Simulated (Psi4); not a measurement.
**UM06-HF/aug-cc-pV(D+d)Z run of BH3O− (SMILES [BH2-]O)**

What is the vertical doublet–quartet gap of BH3O− at UM06-HF/aug-cc-pV(D+d)Z? 

Program for the calculation: Psi4 1.11.

4 further runs of the same task are left out: 1 that didn't finish, 3 set aside as unsound or not needed.

## Step 1: The molecule

BH3O− has 5 atoms, charge -1, and is taken as a doublet. SMILES: `[BH2-]O`. Geometry: relaxed at GFN2-xTB.

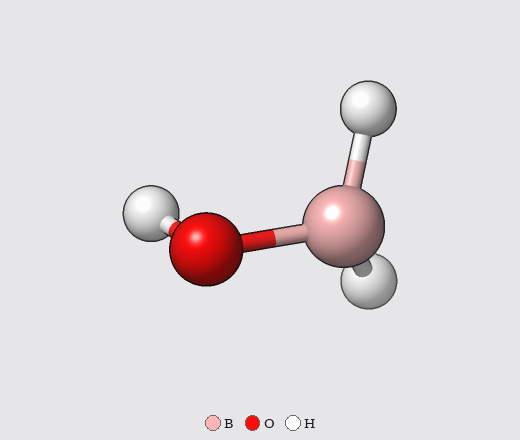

The structure, seen from a chosen angle (boron pink, oxygen red, hydrogen white).

## Step 2: Energy and one-electron properties at UM06-HF/aug-cc-pV(D+d)Z

File input.dat:

```
memory 1.6 GB

molecule {
  -1 2
  B     -1.05550653    -0.44257386     0.34075541
  O      0.48210693     1.99303745     0.52953905
  H      0.06364598    -2.28152304     1.38902429
  H     -1.55592490    -1.00180051    -1.93254732
  H      2.06567852     1.73285996    -0.32679034
  units au
}

set basis aug-cc-pV(D+d)Z
set reference uks
set scf_type direct

E, wfn = energy('m06-hf', return_wfn=True)
oeprop(wfn, 'MBIS_CHARGES', 'LOWDIN_CHARGES', 'WIBERG_LOWDIN_INDICES', 'MULLIKEN_CHARGES', 'DIPOLE')
print_variables()
```

The run is started by

```
$ psi4 -n 1 input.dat output.dat
```

output.dat:

```text
[...]
  Running in c1 symmetry.
[...]
  Nuclear repulsion =   28.051313144865258
[...]
  Multiplicity = 2
[...]
  Nalpha       = 9
  Nbeta        = 8
[...]
    Number of basis functions: 73
[...]
   @DF-UKS iter   1:  -101.67692824152915   -7.35917e-01   7.13878e-03 DIIS/ADIIS
[...]
   @UKS iter  13:  -101.83379125008510   -4.35801e-08   8.20157e-07 DIIS
[...]
   @S^2 Observed:                7.549597474E-01
[...]
    Orbital Energies [Eh]
    ---------------------
    Alpha Occupied:
       1A    -19.995706     2A     -7.183543     3A     -0.990039
       4A     -0.472329     5A     -0.393233     6A     -0.311925
       7A     -0.281719     8A     -0.179698     9A     -0.022912
    Alpha Virtual:
      10A      0.132374    11A      0.164988    12A      0.169306
      13A      0.181093    14A      0.205517    15A      0.214909
      16A      0.295656    17A      0.337803    18A      0.346693
      19A      0.356447    20A      0.406151    21A      0.412600
      22A      0.427886    23A      0.478658    24A      0.502180
      25A      0.502986    26A      0.532164    27A      0.552735
[...]
  @UKS Final Energy:  -101.83379125008510
   => Energetics <=
    Nuclear Repulsion Energy =             28.0513131448652580
    One-Electron Energy =                -197.6610539392744386
    Two-Electron Energy =                  68.3576477622080745
    DFT Exchange-Correlation Energy =      -0.5816982178839859
    Empirical Dispersion Energy =           0.0000000000000000
    VV10 Nonlocal Energy =                  0.0000000000000000
    Total Energy =                       -101.8337912500850990
[...]
 Multipole Moments:
 ------------------------------------------------------------------------------------
     Multipole            Electronic (a.u.)      Nuclear  (a.u.)        Total (a.u.)
 ------------------------------------------------------------------------------------
 L = 1.  Multiply by 2.5417464519 to convert [e a0] to [Debye]
 Dipole X            :          0.5221239            0.9277494            1.4498733
 Dipole Y            :          2.1727335           -1.3763507            0.7963828
 Dipole Z            :          0.5803341           -0.9749309           -0.3945969
 Magnitude           :                                                    1.7006072
[...]
  Mulliken Charges: (a.u.)
   Center  Symbol    Alpha    Beta     Spin     Total
       1     B     3.58151  2.72832  0.85319 -1.30983
       2     O     4.19252  4.27789 -0.08537 -0.47041
       3     H     0.35786  0.25618  0.10167  0.38596
       4     H     0.35732  0.25546  0.10186  0.38722
       5     H     0.51079  0.48215  0.02865  0.00706
   Total alpha =  9.00000, Total beta =  8.00000, Total charge = -1.00000
  Lowdin Charges: (a.u.)
   Center  Symbol    Alpha    Beta     Spin     Total
       1     B     3.04375  2.34503  0.69872 -0.38878
[...]
```

Wall time 22 s (1 thread of Intel Xeon Platinum 8259CL at 2.50GHz (Skylake/Cascade Lake), shared host); peak memory 0.81 GiB.

Atomic charges (e):

```
atom  Löwdin    MBIS  Mulliken
  B1  -0.389  -0.609    -1.310
  O2  -0.086  -0.641    -0.470
  H3  -0.165  -0.083    +0.386
  H4  -0.166  -0.082    +0.387
  H5  -0.194  +0.415    +0.007
```

## Step 3: The quartet

File bh3o.json:

```json
{
  "schema_name": "qcschema_input",
  "schema_version": 1,
  "molecule": {
    "schema_name": "qcschema_molecule",
    "schema_version": 2,
    "symbols": ["B", "O", "H", "H", "H"],
    "geometry": [-1.05550653, -0.44257386, 0.34075541, 0.48210693, 1.99303745, 0.52953905, 0.06364598, -2.28152304, 1.38902429, -1.5559249, -1.00180051, -1.93254732, 2.06567852, 1.73285996, -0.32679034],
    "molecular_charge": -1,
    "molecular_multiplicity": 4
  },
  "driver": "energy",
  "model": {
    "method": "m06-hf",
    "basis": "aug-cc-pV(D+d)Z"
  },
  "keywords": {
    "reference": "uks",
    "scf_type": "direct",
    "scf_properties": ["MBIS_CHARGES", "LOWDIN_CHARGES", "WIBERG_LOWDIN_INDICES", "MULLIKEN_CHARGES", "DIPOLE"]
  }
}
```

The run is started by

```
$ psi4 --qcschema bh3o.json -n 1 --memory 1600MB
```

stdout:

```text
[...]
  Running in c1 symmetry.
[...]
  Nuclear repulsion =   28.051313144865258
[...]
  Multiplicity = 4
[...]
  Nalpha       = 10
  Nbeta        = 7
[...]
    Number of basis functions: 73
[...]
   @DF-UKS iter   1:  -101.48687985603723   -5.45868e-01   6.91204e-03 DIIS/ADIIS
[...]
   @UKS iter  96:  -101.66875033694581   -5.53927e-08   6.87022e-07 DIIS
[...]
   @S^2 Observed:                3.771461451E+00
[...]
    Orbital Energies [Eh]
    ---------------------
    Alpha Occupied:
       1A    -20.159965     2A     -7.288850     3A     -1.147129
       4A     -0.613222     5A     -0.537821     6A     -0.479484
       7A     -0.427994     8A     -0.338733     9A     -0.144267
      10A      0.024360
    Alpha Virtual:
      11A      0.123378    12A      0.137053    13A      0.149551
      14A      0.174661    15A      0.187023    16A      0.214301
      17A      0.259249    18A      0.274511    19A      0.279634
      20A      0.318763    21A      0.329147    22A      0.354461
      23A      0.388011    24A      0.408316    25A      0.412301
[...]
  @UKS Final Energy:  -101.66875033694581
   => Energetics <=
    Nuclear Repulsion Energy =             28.0513131448652580
    One-Electron Energy =                -195.5355453788589273
    Two-Electron Energy =                  66.3812008772335815
    DFT Exchange-Correlation Energy =      -0.5657189801857099
    Empirical Dispersion Energy =           0.0000000000000000
    VV10 Nonlocal Energy =                  0.0000000000000000
    Total Energy =                       -101.6687503369458057
[...]
 Multipole Moments:
 ------------------------------------------------------------------------------------
     Multipole            Electronic (a.u.)      Nuclear  (a.u.)        Total (a.u.)
 ------------------------------------------------------------------------------------
 L = 1.  Multiply by 2.5417464519 to convert [e a0] to [Debye]
 Dipole X            :         -2.0548193            0.9277494           -1.1270700
 Dipole Y            :          1.6872556           -1.3763507            0.3109049
 Dipole Z            :          1.6335381           -0.9749309            0.6586072
 Magnitude           :                                                    1.3419061
[...]
  Mulliken Charges: (a.u.)
   Center  Symbol    Alpha    Beta     Spin     Total
       1     B     1.32350  2.48996 -1.16646  1.18654
       2     O     4.15518  3.91190  0.24328 -0.06708
       3     H     1.35900  0.06405  1.29494 -0.42305
       4     H     1.35590  0.06308  1.29282 -0.41899
       5     H     1.80642  0.47101  1.33541 -1.27742
   Total alpha = 10.00000, Total beta =  7.00000, Total charge = -1.00000
  Lowdin Charges: (a.u.)
   Center  Symbol    Alpha    Beta     Spin     Total
       1     B     3.07940  2.03675  1.04265 -0.11615
[...]
```

The result, in JSON:

```text
{
 "driver": "energy",
 "model": {
  "method": "m06-hf",
  "basis": "aug-cc-pV(D+d)Z"
 },
 "success": true,
 "return_result": -101.6687503369458,
 "properties": {
  "calcinfo_nbasis": 73,
  "calcinfo_nmo": 73,
  "calcinfo_nalpha": 10,
  "calcinfo_nbeta": 7,
  "calcinfo_natom": 5,
  "nuclear_repulsion_energy": 28.051313144865258,
  "return_energy": -101.6687503369458,
  "scf_one_electron_energy": -195.53554537885893,
  "scf_two_electron_energy": 66.38120087723358,
  "scf_xc_energy": -0.5657189801857099,
  "scf_dipole_moment": [-1.127069957449892, 0.31090493628214144, 0.658607165127527],
  "scf_total_energy": -101.6687503369458,
  "scf_iterations": 96
 }
}
```

It took 1.7 min on 1 thread of Intel Xeon Platinum 8259CL at 2.50GHz (Skylake/Cascade Lake), shared host; peak memory 0.82 GiB.

Atomic charges (e):

```
atom  Löwdin    MBIS  Mulliken
  B1  -0.116  -0.184    +1.187
  O2  +0.101  -0.629    -0.067
  H3  -0.232  +0.124    -0.423
  H4  -0.232  +0.124    -0.419
  H5  -0.521  -0.435    -1.277
```

## Step 4: Outcome

At UM06-HF/aug-cc-pV(D+d)Z:

```
                                        quantity          value
                           doublet: total energy  -101.83379 Eh
     doublet: HOMO energy (highest over α and β)       -0.62 eV
                                   doublet: ⟨S²⟩          0.755
                           quartet: total energy  -101.66875 Eh
     quartet: HOMO energy (highest over α and β)        0.66 eV
                                   quartet: ⟨S²⟩          3.771
vertical energy of the quartet above the doublet       4.491 eV
```

What this shows: At this shape the quartet lies 4.49 eV (104 kcal/mol) above the doublet. For an anion a state so high probably lies above electron detachment. The HOMO (quartet) lies at positive energy, 0.66 eV; only total energies tell whether the electron is bound.
